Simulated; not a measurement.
# CH4ClInS (SMILES [CH3][In]([SH])[Cl]): a chain of runs

We compute a single-point energy (singlet CH4ClInS, B97/def2-SVP), then a single-point energy (doublet H, UB97/def2-SVP), then a single-point energy (doublet H, UB97/def2-SVP), then the energy (doublet CH3ClInS, UB97/def2-SVP), then a single-point energy (doublet CH3ClInS, UB97/def2-SVP) of CH4ClInS and its partners. 

The results are computed with an electronic-structure code.

### Step 1. Starting point

The species is CH4ClInS (8 atoms), typed as a singlet with charge 0. SMILES: `[CH3][In]([SH])[Cl]`. The coordinates come from a PBE0-D4/def2-TZVP relaxation.

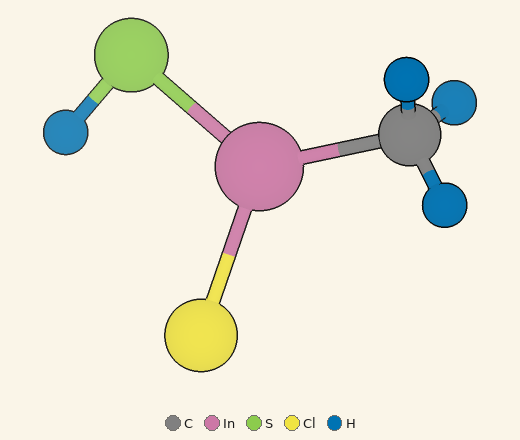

The structure, seen from a chosen angle (carbon grey, indium pink, sulfur green, chlorine yellow, hydrogen blue).

### Step 2. The energy at B97/def2-SVP (core potential) (run 1)

Input file run.yaml:

```yaml
crystal:
  periodic: [false, false, false]
  atoms:
    - symbol: C
      position_ang: [-0.140100, 1.518800, -0.451300]
    - symbol: In
      position_ang: [-0.068500, -0.535000, 0.106500]
    - symbol: S
      position_ang: [1.651500, -1.774400, 1.173800]
    - symbol: Cl
      position_ang: [-1.915300, -1.907200, -0.344500]
    - symbol: H
      position_ang: [-1.078500, 1.713900, -0.967500]
    - symbol: H
      position_ang: [-0.073000, 2.139500, 0.442200]
    - symbol: H
      position_ang: [0.700000, 1.748500, -1.106500]
    - symbol: H
      position_ang: [0.923900, -2.904000, 1.147500]
basis:
  gaussian: {orbitals: def2-SVP}
hamiltonian: {xc: {name: B97}}
```

Started as:

```
$ dft run run.yaml --threads 1 --pin off --max-ram 2610MiB --events-out events.jsonl --progress --plain --runs-dir runs
```

The log of the run:

```text
Warning: RAYON_NUM_THREADS=1 ignored (pool sized by the plan → 1); use --threads N
Functional definition: B97
  name "B97"
  parameter cx = 0.1943
  parameter cx0 = 0.8094
  parameter cx1 = 0.5073
  parameter cx2 = 0.7481
  parameter css0 = 0.1737
  parameter css1 = 2.3487
  parameter css2 = -2.4868
  parameter cos0 = 0.9454
  parameter cos1 = 0.7471
  parameter cos2 = -4.5961
  exchange = spin_sum(e_x_unif_s*poly(b97_u_x, cx0, cx1, cx2)) + cx*exact_x
  correlation = spin_sum(e_c_pw_same_spin*poly(b97_u_same, css0, css1, css2))
      + integral(e_c_pw_opposite_spin*poly(b97_u_opposite, cos0, cos1, cos2))
1013 factors; integrals over basis functions are off by at most 1.1e-3 eV
mean field evaluation 1: about -29619.1272 eV, gradient 4.9e1 eV
mean field evaluation 2: about -29613.7943 eV, gradient 6.2e1 eV
mean field evaluation 4: about -29625.4428 eV, gradient 2.8e0 eV
mean field evaluation 8: about -29625.5425 eV, gradient 1.7e-1 eV
mean field evaluation 16: about -29625.5426 eV, gradient 2.3e-5 eV
mean field -29625.54262225 eV, -1088.7186104537 hartree, gradient 2.2e-5 eV, S^2 0.000000; 0 other end points of the search recorded, 0 dependent functions left out
reference -29625.54265031 eV, -1088.7186114847 hartree; 32, 32 occupied and 64, 64 virtual orbitals, 1013 factors
Total energy: -29625.54265031 eV, -1088.7186114847 hartree
```

Wall time 9 s (1 thread of Arm Neoverse V1, shared host); peak memory 0.25 GiB.

### Step 3. The H atom: the energy at UB97/def2-SVP (run 2)

Input file in.yaml:

```yaml
crystal:
  periodic: [false, false, false]
  atoms:
    - symbol: H
      position_ang: [0.923900, -2.904000, 1.147500]
basis:
  gaussian:
    orbitals: def2-SVP
magnetization:
  spin_polarized: true
  initial_magnetization: 1
hamiltonian:
  xc: {name: B97}
```

Started as:

```
$ dft run in.yaml --threads 1 --pin off --max-ram 2610MiB --events-out events.jsonl --progress --plain --runs-dir runs
```

The log of the run:

```text
Warning: RAYON_NUM_THREADS=1 ignored (pool sized by the plan → 1); use --threads N
Functional definition: B97
  name "B97"
  parameter cx = 0.1943
  parameter cx0 = 0.8094
  parameter cx1 = 0.5073
  parameter cx2 = 0.7481
  parameter css0 = 0.1737
  parameter css1 = 2.3487
  parameter css2 = -2.4868
  parameter cos0 = 0.9454
  parameter cos1 = 0.7471
  parameter cos2 = -4.5961
  exchange = spin_sum(e_x_unif_s*poly(b97_u_x, cx0, cx1, cx2)) + cx*exact_x
  correlation = spin_sum(e_c_pw_same_spin*poly(b97_u_same, css0, css1, css2))
      + integral(e_c_pw_opposite_spin*poly(b97_u_opposite, cos0, cos1, cos2))
46 factors; their error is unknown
mean field evaluation 1: about -13.6576 eV, gradient 2.7e-1 eV
mean field evaluation 2: about -13.6585 eV, gradient 1.0e-2 eV
mean field evaluation 4: about -13.6583 eV, gradient 1.2e-5 eV
mean field -13.65832488 eV, -0.5019341816 hartree, gradient 1.3e-5 eV, S^2 0.750000; 0 other end points of the search recorded, 0 dependent functions left out
reference -13.65834761 eV, -0.5019350165 hartree; 1, 0 occupied and 4, 5 virtual orbitals, 46 factors
Total energy: -13.65834761 eV, -0.5019350165 hartree
```

Wall time 0.14 s (1 thread of Arm Neoverse V1, shared host).

### Step 4. H among ghost functions: the energy at UB97/def2-SVP (with ghost functions) (run 3)

Input file input.yaml:

```yaml
crystal:
  periodic: [false, false, false]
  atoms:
    - symbol: H
      position_ang: [0.923900, -2.904000, 1.147500]
basis:
  gaussian:
    orbitals: def2-SVP
    ghost_atoms: [{symbol: C, position_ang: [-0.140100, 1.518800, -0.451300]}, {symbol: In, position_ang: [-0.068500, -0.535000, 0.106500]}, {symbol: S, position_ang: [1.651500, -1.774400, 1.173800]}, {symbol: Cl, position_ang: [-1.915300, -1.907200, -0.344500]}, {symbol: H, position_ang: [-1.078500, 1.713900, -0.967500]}, {symbol: H, position_ang: [-0.073000, 2.139500, 0.442200]}, {symbol: H, position_ang: [0.700000, 1.748500, -1.106500]}]
magnetization:
  spin_polarized: true
  initial_magnetization: 1
hamiltonian:
  xc: {name: B97}
```

Run the same way, it converges to -0.50216 Eh (log not shown).

### Step 5. CH3ClInS: the energy at UB97/def2-SVP (core potential) (run 4)

Input file job.yaml:

```yaml
crystal:
  periodic: [false, false, false]
  atoms:
    - {symbol: C, position_ang: [-0.140100, 1.518800, -0.451300]}
    - {symbol: In, position_ang: [-0.068500, -0.535000, 0.106500]}
    - {symbol: S, position_ang: [1.651500, -1.774400, 1.173800]}
    - {symbol: Cl, position_ang: [-1.915300, -1.907200, -0.344500]}
    - {symbol: H, position_ang: [-1.078500, 1.713900, -0.967500]}
    - {symbol: H, position_ang: [-0.073000, 2.139500, 0.442200]}
    - {symbol: H, position_ang: [0.700000, 1.748500, -1.106500]}
basis:
  gaussian:
    orbitals: def2-SVP
magnetization:
  spin_polarized: true
  initial_magnetization: 1
hamiltonian:
  xc: {name: B97}
```

Started as:

```
$ dft run job.yaml --threads 1 --pin off --max-ram 2610MiB --events-out events.jsonl --progress --plain --runs-dir runs
```

The log of the run, cut to the lines that bear on the results:

```text
Warning: RAYON_NUM_THREADS=1 ignored (pool sized by the plan → 1); use --threads N
Functional definition: B97
  name "B97"
[...]
      + integral(e_c_pw_opposite_spin*poly(b97_u_opposite, cos0, cos1, cos2))
958 factors; integrals over basis functions are off by at most 1.1e-3 eV
[...]
mean field -29607.96112461 eV, -1088.0725023327 hartree, gradient 1.4e-5 eV, S^2 0.753542; 4 other end points of the search recorded, 0 dependent functions left out
reference -29607.96115295 eV, -1088.0725033739 hartree; 32, 31 occupied and 59, 60 virtual orbitals, 958 factors
Total energy: -29607.96115295 eV, -1088.0725033739 hartree
```

Wall time 36 s (1 thread of Arm Neoverse V1, shared host); peak memory 0.39 GiB.

### Step 6. CH3ClInS among ghost functions: a single-point energy at UB97/def2-SVP (core potential, with ghost functions) (run 5)

Input file input.yaml:

```yaml
crystal:
  periodic: [false, false, false]
  atoms:
    - {symbol: C, position_ang: [-0.140100, 1.518800, -0.451300]}
    - {symbol: In, position_ang: [-0.068500, -0.535000, 0.106500]}
    - {symbol: S, position_ang: [1.651500, -1.774400, 1.173800]}
    - {symbol: Cl, position_ang: [-1.915300, -1.907200, -0.344500]}
    - {symbol: H, position_ang: [-1.078500, 1.713900, -0.967500]}
    - {symbol: H, position_ang: [-0.073000, 2.139500, 0.442200]}
    - {symbol: H, position_ang: [0.700000, 1.748500, -1.106500]}
basis:
  gaussian:
    orbitals: def2-SVP
    ghost_atoms: [{symbol: H, position_ang: [0.923900, -2.904000, 1.147500]}]
magnetization:
  spin_polarized: true
  initial_magnetization: 1
hamiltonian:
  xc: {name: B97}
```

Started as:

```
$ dft run input.yaml --threads 1 --pin off --max-ram 2610MiB --events-out events.jsonl --progress --plain --runs-dir runs
```

The log of the run, cut to the lines that bear on the results:

```text
Warning: RAYON_NUM_THREADS=1 ignored (pool sized by the plan → 1); use --threads N
Functional definition: B97
  name "B97"
[...]
      + integral(e_c_pw_opposite_spin*poly(b97_u_opposite, cos0, cos1, cos2))
1012 factors; integrals over basis functions are off by at most 1.1e-3 eV
[...]
mean field -29607.98359340 eV, -1088.0733280454 hartree, gradient 1.4e-5 eV, S^2 0.753680; 4 other end points of the search recorded, 0 dependent functions left out
reference -29607.98362212 eV, -1088.0733291009 hartree; 32, 31 occupied and 64, 65 virtual orbitals, 1012 factors
Total energy: -29607.98362212 eV, -1088.0733291009 hartree
```

Wall time 39 s (1 thread of Arm Neoverse V1, shared host); peak memory 0.42 GiB.

### Step 7. Results

```
                                                                                     quantity           value
                                                            run 1, B97/def2-SVP: total energy  -1088.71861 Eh
                                                                         H atom: total energy     -0.50194 Eh
                                                                                 H atom: ⟨S²⟩           0.750
                                                        H among ghost functions: total energy     -0.50216 Eh
                                                                H among ghost functions: ⟨S²⟩           0.750
                                                                       CH3ClInS: total energy  -1088.07250 Eh
                                                                               CH3ClInS: ⟨S²⟩           0.754
                                                 CH3ClInS among ghost functions: total energy  -1088.07333 Eh
                                                         CH3ClInS among ghost functions: ⟨S²⟩           0.754
              interaction energy of the rigid parts H and CH3ClInS (parts in their own basis)       -3.923 eV
interaction energy of the rigid parts H and CH3ClInS (parts in the whole basis, counterpoise)       -3.895 eV
```

**Reading.** The interaction energy of the rigid parts H and CH3ClInS (parts in their own basis) is −3.92 eV (−379 kJ/mol): the parts attract. The interaction energy of the rigid parts H and CH3ClInS (parts in the whole basis, counterpoise) is −3.89 eV (−90 kcal/mol): the parts attract. The basis-set superposition error is 2.7 kJ/mol.
